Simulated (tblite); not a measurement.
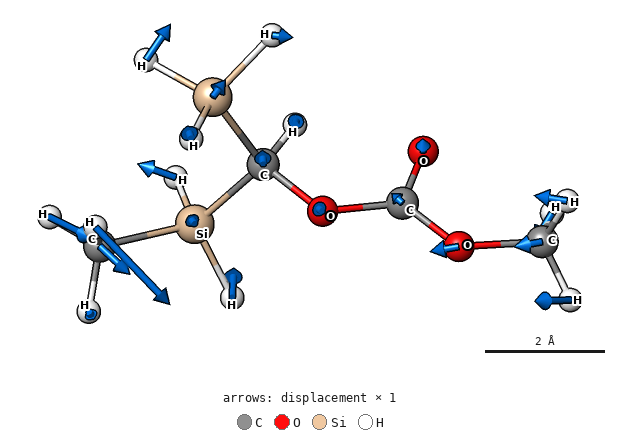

A relaxation of C₄H₁₂O₃Si₂. The starting structure is drawn; blue arrows show the displacements, at their true length. The two geometries are superimposed by the best rigid fit.

Style: ball-and-stick. Shown at a tilt.

Level of theory: tblite, GFN2-xTB geometry optimisation, gas phase. 

**Which element moves most?**

Hydrogen: up to 1.84 Å, against 0.75 Å for carbon.

**Describe the change and its energy.**

The largest move after the best rigid fit is that of an H atom, 1.84 Å. By element the largest moves are H 1.84 Å, C 0.75 Å, O 0.52 Å, Si 0.41 Å. Near-neighbour distances that change, for instance: C–Si 1.836 → 1.915 Å, C–O 1.270 → 1.200 Å, C–O 1.385 → 1.318 Å, C–Si 1.847 → 1.894 Å. Among the angles between lasting bonds that change: O–C–O 123.5° → 108.5°, C–O–C 126.5° → 115.3°, O–C–Si 112.6° → 103.7°. Among other motions, groups turn about C–Si by about 45°, C–O by about 35°, C–Si by about 30°. Over 199 geometry steps the energy falls by 27.2 kcal/mol. The run took 3.4 s on 1 thread of Intel(R) Xeon(R) Platinum 8488C, with other jobs on the host.
